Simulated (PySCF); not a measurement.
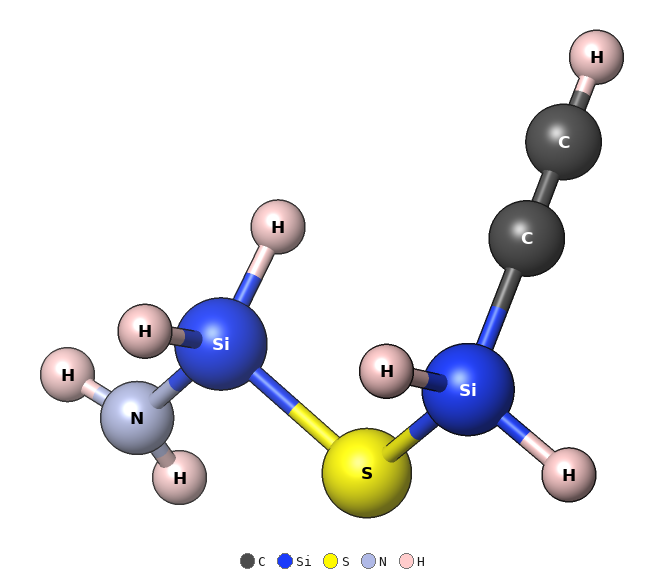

Computed geometry: GFN2-xTB optimisation. No frequency run is at hand to confirm it as a minimum. Level of theory: PBE0/pcSseg-1, gas phase (PySCF 2.14.0).

Predict the main results.

The species is C₂H₇NSSi₂ (`C#C[SiH2]S[SiH2]N`).
- dipole moment: 2.07 D
- HOMO energy (Kohn–Sham orbital): −7.28 eV
- LUMO energy (Kohn–Sham orbital): −0.52 eV
- HOMO–LUMO gap: 6.75 eV

The geometry is semi-empirical. Around Si such bond lengths and angles can be off by a tenth of an ångström or more and by several degrees, and values that hang on the shape move with them.

Run time: the PBE0/pcSseg-1 NMR shielding run behind this (13 atoms in its input) took 21 s of wall time on one thread of Arm Neoverse V1, with a peak memory of 0.72 GiB. The host was shared, so the time is rough.
